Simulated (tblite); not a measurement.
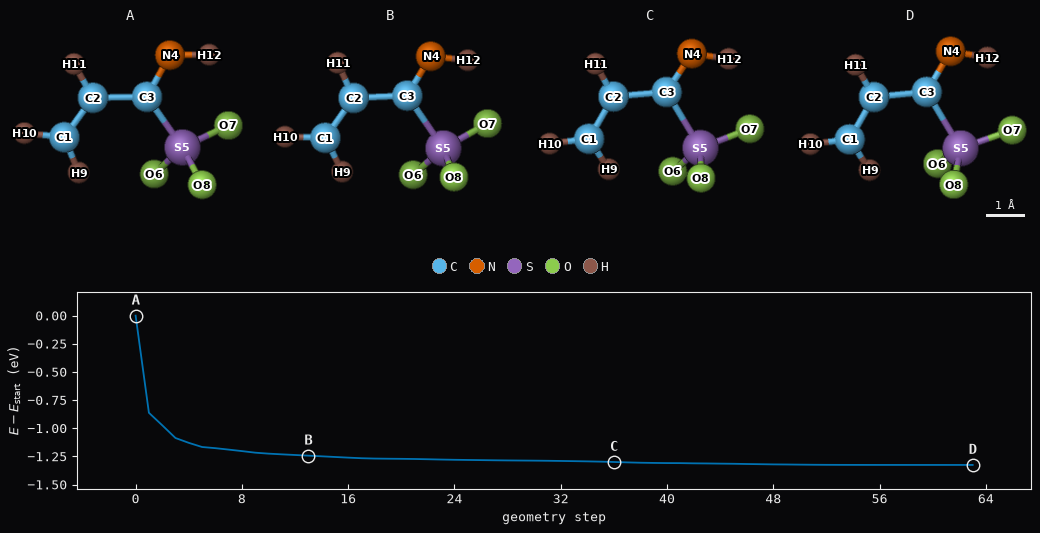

Frames of a relaxation of C$_{3}$H$_{4}$NO$_{3}$S (charge −1), marked on the history of the run. A ball-and-stick model, seen at a tilt.

Method: tblite 0.8.0, GFN2-xTB geometry optimisation, gas phase. 

Q: Describe the path.

A: The largest move after the best rigid fit is that of O8, 0.77 Å. Largest moves by element: O 0.77 Å, H 0.36 Å, N 0.26 Å, C 0.17 Å, S 0.06 Å. Near-neighbour distances that change, for instance: S5–O8 1.670 → 1.463 Å, C3–S5 1.740 → 1.831 Å, C3–N4 1.306 → 1.260 Å, S5–O7 1.509 → 1.465 Å. Among the angles between lasting bonds that change: C3–S5–O8 113.1° → 105.4°, O6–S5–O7 106.2° → 113.8°, C3–N4–H12 116.2° → 108.8°. Among other motions, groups turn about C3–S5 by about 30°. After 63 geometry steps the energy has fallen by 1.325 eV. Cost: 0.37 s on 1 thread of Arm Neoverse V1 (shared host). From step 0 to 13: O8 moves most (0.30 Å), energy −1.243 eV. From step 13 to 36: O8 moves most (0.35 Å), energy −0.056 eV. From step 36 to 63: O7 moves most (0.30 Å), energy −0.026 eV.
